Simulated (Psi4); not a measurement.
**Single-point calculation of BSiH$_{3}$**

The run: single-point calculation of BSiH$_{3}$, multiplicity 3. Method and program: MP2/may-cc-pVTZ, UHF, ZORA (Psi4 1.11).

The geometry comes from this level: GFN2-xTB.

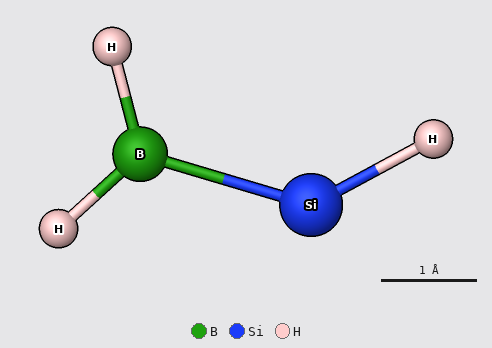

The input geometry (ball-and-stick view, seen on its broad side).

**Input (bh3si.py)**
```python
import psi4

psi4.set_memory('1600 MB')
psi4.set_num_threads(1)
psi4.set_output_file('psi4.out', False)

m = psi4.geometry("""
0 3
B     -0.39066308    -1.33824735     0.23937161
Si     1.43766584     1.56743333    -0.66223562
H     -2.46361705    -1.17304749     1.03844230
H      0.49811291    -3.36322117     0.01899175
H      0.91848249     4.30706378    -0.63457003
units au
symmetry c1
""")

psi4.set_options({
    'basis': 'may-cc-pVTZ',
    'reference': 'uhf',
    'scf_type': 'df',
    'freeze_core': True,
    'mp2_type': 'df',
    'relativistic': 'zora',
})

result = psi4.energy("mp2", molecule=m)
print(f'mp2 energy: {result:.10f} Eh')
```

Hardware: 1 thread of AMD EPYC (Zen 5), 16 GiB of memory available, shared host.

Run as:
```bash
python bh3si.py
```

**Output**
```
Psi4 1.11 release

Relativistic analytic gradients are not implemented yet, re-routing to finite differences.

   => Loading Basis Set <=

    Name: MAY-CC-PVTZ
    Role: ORBITAL
    Keyword: BASIS

         ---------------------------------------------------------
                                   SCF
                              UHF Reference
                        1 Threads,   1525 MiB Core
         ---------------------------------------------------------

  ==> Geometry <==

    Molecular point group: c1
    Full point group: C1

    Geometry (in Bohr), charge = 0, multiplicity = 3:

       Center              X                  Y                   Z               Mass
    ------------   -----------------  -----------------  -----------------  -----------------
         B           -1.220598119192    -2.025893064558     0.607520552314    11.009305360000
         SI           0.607730800808     0.879787615442    -0.294086677686    27.976926534650
         H           -3.293552089192    -1.860693204558     1.406591242314     1.007825032230
         H           -0.331822129192    -4.050866884558     0.387140692314     1.007825032230
         H            0.088547450808     3.619418065442    -0.266421087686     1.007825032230

  Running in c1 symmetry.

  Rotational constants: A =      5.52334  B =      0.44377  C =      0.41076 [cm^-1]
  Rotational constants: A = 165585.43029  B =  13303.75952  C =  12314.37685 [MHz]
  Nuclear repulsion =   36.160537776294099

  Charge       = 0
  Multiplicity = 3
  Electrons    = 22
  Nalpha       = 12
  Nbeta        = 10

  ==> Algorithm <==

  SCF Algorithm Type is DF.
  DIIS enabled.
  MOM disabled.
  Fractional occupation disabled.
  Guess Type is SAD.
  Energy threshold   = 1.00e-08
  Density threshold  = 1.00e-08
  Integral threshold = 1.00e-12

  ==> Primary Basis <==

  Basis Set: MAY-CC-PVTZ
    Blend: MAY-CC-PVTZ
    Number of shells: 44
    Number of basis functions: 114
    Number of Cartesian functions: 127
    Spherical Harmonics?: true
    Max angular momentum: 3

   => Loading Basis Set <=

    Name: (MAY-CC-PVTZ AUX)
    Role: JKFIT
    Keyword: DF_BASIS_SCF

  ==> Integral Setup <==

  DFHelper Memory: AOs need 0.033 GiB; user supplied 1.118 GiB.
  SCF_SUBTYPE=INCORE selected. In-core MEM_DF algorithm will be used.
  Using in-core AOs.

  ==> MemDFJK: Density-Fitted J/K Matrices <==

    J tasked:                   Yes
    K tasked:                   Yes
    wK tasked:                   No
    Memory [MiB]:              1144
    Algorithm:                 Core
    Schwarz Cutoff:           1E-12
    Mask sparsity (%):       1.0157
    Fitting Condition:        1E-10

   => Auxiliary Basis Set <=

  Basis Set: (MAY-CC-PVTZ AUX)
    Blend: MAY-CC-PVTZ-JKFIT
    Number of shells: 98
    Number of basis functions: 308
    Number of Cartesian functions: 366
    Spherical Harmonics?: true
    Max angular momentum: 4

 OEINTS: Using relativistic (ZORA) kinetic integrals.

        ____  ____  ___  ___
       /_  / / __ \/ _ \/ _ |
        / /_/ /_/ / , _/ __ |
       /___/\____/_/|_/_/ |_|
      ========================

  ==> ZORA Details <==
    Total number of grid points: 1239914
    Total number of batches: 8403
    Using 1 thread(s)

  Minimum eigenvalue in the overlap matrix is 1.0757027247E-03.
  Reciprocal condition number of the overlap matrix is 1.5926926474E-04.
    Using symmetric orthogonalization.

  ==> Pre-Iterations <==

  SCF Guess: Superposition of Atomic Densities via on-the-fly atomic UHF (no occupation information).

   -------------------------
    Irrep   Nso     Nmo
   -------------------------
     A        114     114
   -------------------------
    Total     114     114
   -------------------------

  ==> Iterations <==

                           Total Energy        Delta E     RMS |[F,P]|

   @DF-UHF iter SAD:  -315.35392915438564   -3.15354e+02   0.00000e+00
   @DF-UHF iter   1:  -316.13781144175539   -7.83882e-01   2.27965e-03 ADIIS/DIIS
   @DF-UHF iter   2:  -316.19429260708449   -5.64812e-02   8.74411e-04 ADIIS/DIIS
   @DF-UHF iter   3:  -316.20407325232452   -9.78065e-03   3.00042e-04 ADIIS/DIIS
   @DF-UHF iter   4:  -316.20756425813721   -3.49101e-03   1.38661e-04 ADIIS/DIIS
   @DF-UHF iter   5:  -316.20849921754035   -9.34959e-04   8.27794e-05 DIIS
   @DF-UHF iter   6:  -316.20901241683885   -5.13199e-04   3.85579e-05 DIIS
   @DF-UHF iter   7:  -316.20913416380063   -1.21747e-04   1.04015e-05 DIIS
   @DF-UHF iter   8:  -316.20913953623688   -5.37244e-06   3.39937e-06 DIIS
   @DF-UHF iter   9:  -316.20914000312484   -4.66888e-07   1.13405e-06 DIIS
   @DF-UHF iter  10:  -316.20914004662967   -4.35048e-08   4.01007e-07 DIIS
   @DF-UHF iter  11:  -316.20914005204963   -5.41996e-09   1.22711e-07 DIIS
   @DF-UHF iter  12:  -316.20914005256162   -5.11989e-10   3.36829e-08 DIIS
   @DF-UHF iter  13:  -316.20914005259846   -3.68345e-11   1.26729e-08 DIIS
   @DF-UHF iter  14:  -316.20914005260425   -5.79803e-12   4.04137e-09 DIIS
  Energy and wave function converged.

  ==> Post-Iterations <==

   @Spin Contamination Metric:   1.092024558E-02
   @S^2 Expected:                2.000000000E+00
   @S^2 Observed:                2.010920246E+00
   @S   Expected:                1.000000000E+00
   @S   Observed:                1.000000000E+00

    Orbital Energies [Eh]
    ---------------------

    Alpha Occupied:

       1A    -69.144860     2A     -7.609760     3A     -6.169885
       4A     -4.254329     5A     -4.254214     6A     -4.244023
       7A     -0.773749     8A     -0.644782     9A     -0.513545
      10A     -0.472196    11A     -0.341910    12A     -0.322680

    Alpha Virtual:

      13A      0.040770    14A      0.044431    15A      0.054697
      16A      0.057550    17A      0.062344    18A      0.074984
      19A      0.081649    20A      0.105062    21A      0.151464
      22A      0.152903    23A      0.209200    24A      0.225528
      25A      0.288756    26A      0.302571    27A      0.322064
      28A      0.328450    29A      0.345929    30A      0.378180
      31A      0.425175    32A      0.430396    33A      0.433308
      34A      0.456321    35A      0.458153    36A      0.473835
      37A      0.551983    38A      0.555322    39A      0.589375
      40A      0.663551    41A      0.689177    42A      0.773597
      43A      0.775515    44A      0.911766    45A      0.920815
      46A      0.966573    47A      0.971128    48A      1.049169
      49A      1.123149    50A      1.153234    51A      1.170786
      52A      1.172473    53A      1.185472    54A      1.195896
      55A      1.219788    56A      1.268502    57A      1.294428
      58A      1.329551    59A      1.378043    60A      1.431572
      61A      1.446027    62A      1.455789    63A      1.541210
      64A      1.579209    65A      1.649512    66A      1.690526
      67A      1.721794    68A      1.735718    69A      1.780740
      70A      1.979097    71A      2.038129    72A      2.122879
      73A      2.195474    74A      2.217152    75A      2.251366
      76A      2.260988    77A      2.349038    78A      2.351416
      79A      2.383417    80A      2.618951    81A      2.652733
      82A      2.733991    83A      2.838120    84A      2.848138
      85A      2.945039    86A      3.139701    87A      3.394482
      88A      3.495978    89A      3.571970    90A      3.592760
      91A      3.631428    92A      3.826216    93A      3.879154
      94A      3.899989    95A      3.966446    96A      3.992476
      97A      4.124400    98A      4.205983    99A      4.243855
     100A      4.276553   101A      4.317012   102A      4.353549
     103A      4.416787   104A      4.501587   105A      4.558312
     106A      4.688275   107A      4.721920   108A      4.760424
     109A      4.946151   110A      5.048223   111A      5.095046
     112A      5.352232   113A      5.478135   114A      9.401081

    Beta Occupied:

       1A    -69.135182     2A     -7.607250     3A     -6.156446
       4A     -4.238611     5A     -4.230359     6A     -4.229229
       7A     -0.711679     8A     -0.595489     9A     -0.500403
      10A     -0.446625

    Beta Virtual:

      11A      0.006994    12A      0.029292    13A      0.044214
      14A      0.056867    15A      0.063856    16A      0.064866
      17A      0.082615    18A      0.083494    19A      0.103753
      20A      0.161298    21A      0.162220    22A      0.184807
      23A      0.236817    24A      0.244122    25A      0.317537
      26A      0.326606    27A      0.352895    28A      0.375432
      29A      0.389170    30A      0.409183    31A      0.445689
      32A      0.456789    33A      0.472041    34A      0.482215
      35A      0.512137    36A      0.518830    37A      0.574592
      38A      0.578984    39A      0.601628    40A      0.683426
      41A      0.715037    42A      0.794369    43A      0.799599
      44A      0.917617    45A      0.934892    46A      0.980314
      47A      0.992421    48A      1.075178    49A      1.137299
      50A      1.178511    51A      1.194693    52A      1.213717
      53A      1.226622    54A      1.230823    55A      1.242597
      56A      1.304814    57A      1.320319    58A      1.348817
      59A      1.402709    60A      1.444223    61A      1.469510
      62A      1.478575    63A      1.563789    64A      1.590129
      65A      1.664943    66A      1.697993    67A      1.735450
      68A      1.743405    69A      1.787759    70A      1.993675
      71A      2.049692    72A      2.128436    73A      2.207864
      74A      2.224136    75A      2.261244    76A      2.270297
      77A      2.357464    78A      2.357582    79A      2.405334
      80A      2.630965    81A      2.677305    82A      2.758671
      83A      2.847746    84A      2.856865    85A      2.953090
      86A      3.142515    87A      3.399926    88A      3.500507
      89A      3.577300    90A      3.598156    91A      3.633214
      92A      3.830114    93A      3.883685    94A      3.904826
      95A      3.967734    96A      3.993854    97A      4.129149
      98A      4.208030    99A      4.247061   100A      4.281717
     101A      4.318961   102A      4.354698   103A      4.420457
     104A      4.503627   105A      4.560337   106A      4.690842
     107A      4.722491   108A      4.762815   109A      4.948258
     110A      5.049245   111A      5.097763   112A      5.354549
     113A      5.479888   114A      9.404835

    Final Occupation by Irrep:
              A
    DOCC [    10 ]
    SOCC [     2 ]
    NA   [    12 ]
    NB   [    10 ]

  @DF-UHF Final Energy:  -316.20914005260425

   => Energetics <=

    Nuclear Repulsion Energy =             36.1605377762940989
    One-Electron Energy =                -508.1421501073568834
    Two-Electron Energy =                 155.7724722784585083
    Total Energy =                       -316.2091400526042548

  UHF NO Occupations:
  HONO-2 :   10  A 1.9953846
  HONO-1 :   11  A 1.0000000
  HONO-0 :   12  A 1.0000000
  LUNO+0 :   13  A 0.0046154
  LUNO+1 :   14  A 0.0005669
  LUNO+2 :   15  A 0.0001811
  LUNO+3 :   16  A 0.0000985

Computation Completed

Properties will be evaluated at   0.000000,   0.000000,   0.000000 [a0]

Properties computed using the SCF density matrix

 Multipole Moments:

 ------------------------------------------------------------------------------------
     Multipole            Electronic (a.u.)      Nuclear  (a.u.)        Total (a.u.)
 ------------------------------------------------------------------------------------

 L = 1.  Multiply by 2.5417464519 to convert [e a0] to [Debye]
 Dipole X            :          1.1535732           -1.1315862            0.0219870
 Dipole Y            :          0.3210535           -0.1045807            0.2164728
 Dipole Z            :         -0.4697983            0.4477001           -0.0220982
 Magnitude           :                                                    0.2187058

 ------------------------------------------------------------------------------------

	total time  =         22 seconds =       0.37 minutes

  //>>>>>>>>>>>>>>>>>>>>>>>>>>>>>>>>>>>//
  //               DFMP2               //
  //<<<<<<<<<<<<<<<<<<<<<<<<<<<<<<<<<<<//

   => Loading Basis Set <=

    Name: (MAY-CC-PVTZ AUX)
    Role: RIFIT
    Keyword: DF_BASIS_MP2

	 --------------------------------------------------------
	                          DF-MP2
	      2nd-Order Density-Fitted Moller-Plesset Theory
	              UMP2 Wavefunction,   1 Threads

	 --------------------------------------------------------

	 --------------------------------------------------------
	                 NBF =   114, NAUX =   311
	 --------------------------------------------------------
	   CLASS    FOCC     OCC    AOCC    AVIR     VIR    FVIR
	   ALPHA       6      12       6     102     102       0
	    BETA       6      10       4     104     104       0
	 --------------------------------------------------------

	-----------------------------------------------------------
	 ==================> DF-MP2 Energies <====================
	-----------------------------------------------------------
	 Reference Energy          =    -316.2091400526042548 [Eh]
	 Singles Energy            =      -0.0000000000000000 [Eh]
	 Same-Spin Energy          =      -0.0339030360882161 [Eh]
	 Opposite-Spin Energy      =      -0.1539004250275133 [Eh]
	 Correlation Energy        =      -0.1878034611157294 [Eh]
	 Total Energy              =    -316.3969435137199753 [Eh]
	-----------------------------------------------------------
	 ================> DF-SCS-MP2 Energies <==================
	-----------------------------------------------------------
	 SCS Same-Spin Scale       =       0.3333333333333333 [-]
	 SCS Opposite-Spin Scale   =       1.2000000000000000 [-]
	 SCS Same-Spin Energy      =      -0.0113010120294054 [Eh]
	 SCS Opposite-Spin Energy  =      -0.1846805100330159 [Eh]
	 SCS Correlation Energy    =      -0.1959815220624213 [Eh]
	 SCS Total Energy          =    -316.4051215746666799 [Eh]
	-----------------------------------------------------------

	total time  =          0 seconds =       0.00 minutes
```

**Standard output**
```
mp2 energy: -316.3969435137 Eh
```

**Key numbers**

- outcome: converged
- total energy: −316.396944 hartree
- SCF energy: −316.209140 hartree
- MP2 energy: −316.396944 hartree
- correlation energy: −0.187803 hartree
- basis functions: 114
- ⟨S²⟩: 2.011
- wall time: 23 s
- peak memory: 0.4 GiB
